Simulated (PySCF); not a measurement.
```
atom    x (Å)    y (Å)    z (Å)
   C   1.7918   1.2005  -1.1533
   C   1.6081   0.0847  -0.1917
   C   2.5328  -0.6134   0.5464
   C   1.7752  -1.5461   1.2752
   N   0.4982  -1.4276   1.0040
   N   0.3853  -0.4305   0.1038
  Si  -1.2318   0.0025  -0.4562
   C  -1.7551   1.6272   0.3824
   C  -2.3591  -1.4368   0.0209
   H   1.3816   0.9400  -2.1280
   H   2.8510   1.4176  -1.2640
   H   1.2845   2.0985  -0.8028
   H   3.5955  -0.4789   0.5621
   H   2.1175  -2.2846   1.9742
   H  -1.1199   0.1809  -1.9139
   H  -2.7512   1.9217   0.0679
   H  -1.7687   1.5211   1.4641
   H  -1.0828   2.4461   0.1432
   H  -2.3081  -1.6268   1.0884
   H  -3.3918  -1.2281  -0.2399
   H  -2.0621  -2.3509  -0.4831
```

Geometry: GFN2-xTB.

Method: PBE0/pcSseg-1, SCF density, gas phase, non-relativistic (PySCF).

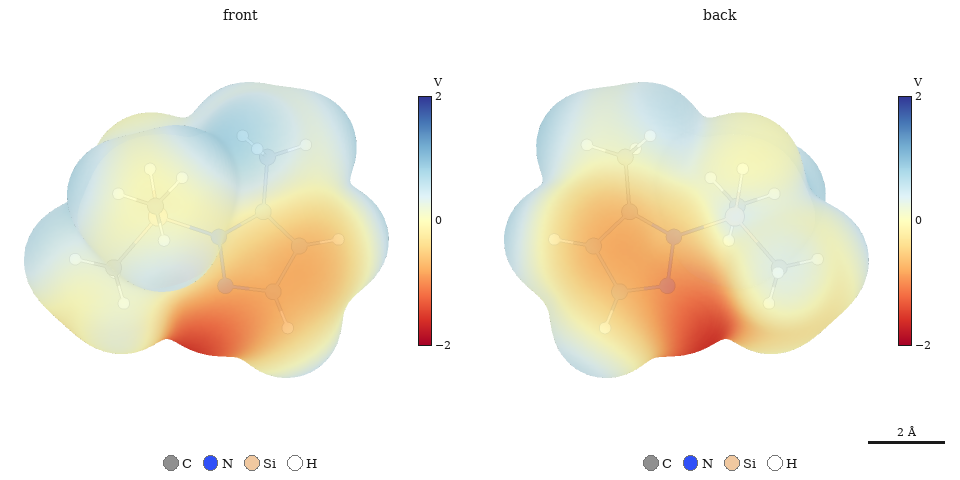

C6H12N2Si (SMILES Cc1ccnn1[SiH](C)C). The electrostatic potential painted on the density surface at 0.001 e/bohr³, seen from the front and from behind; red is negative and blue positive.

> Where is the surface potential most negative and most positive?

The most negative region (about −1.5 V) lies over N5, the most positive (about +0.9 V) over Si7. N5 is a likely acceptor of a hydrogen bond.

The PBE0/pcSseg-1 NMR shielding run behind this (21 atoms in its input) took 55 s on one thread of Arm Neoverse V1, with a peak memory of 0.93 GiB. The host was shared, so the time is rough.
